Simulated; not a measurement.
# B on Fe(100): the work function

The potential energy of an electron, averaged over planes parallel to the surface, for a clean slab of Fe(100) and one with B on its upper face (PBEsol). Zero is each slab's Fermi level.

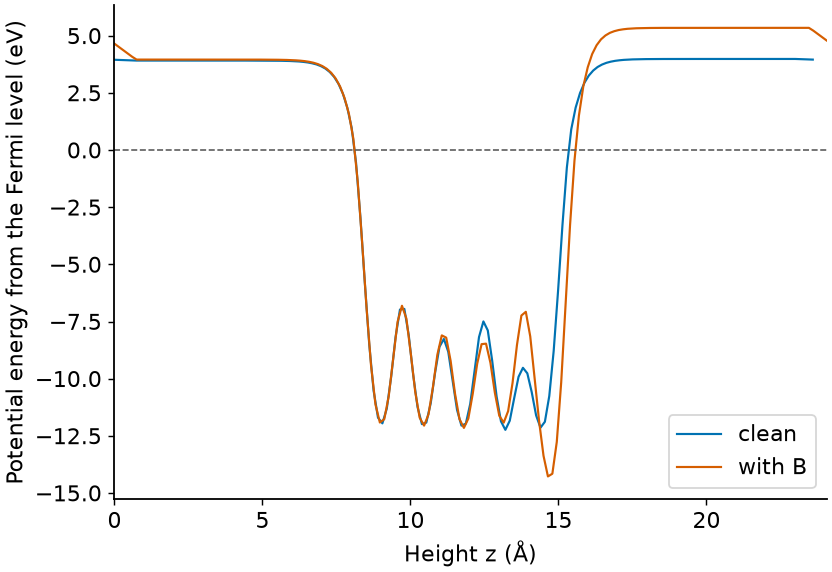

There is one B atom to 16.5 Å² of surface. B raises the work function of the covered face from 3.99 to 5.35 eV; the bare lower face of the same slab stays at 3.96 eV. A rise means that the layer carries a dipole with its negative end outwards, of 0.12 e Å for each adsorbate. The slopes at the cell's edges are the counter-step of the dipole correction.

Unless a measurement is named, the values are calculated.

Wall times of the underlying runs (PBEsol, spin-polarised, cutoff 420 eV), all on 4 threads of Arm Neoverse V2, shared host:

| run | formula | atoms | k-mesh | wall time |
| --- | --- | --- | --- | --- |
| relaxation of atoms | Fe | 5 | 10×10×1 | 58 s |
| relaxation of atoms and DOS | Fe10B | 22 | 5×5×1 | 11 min |
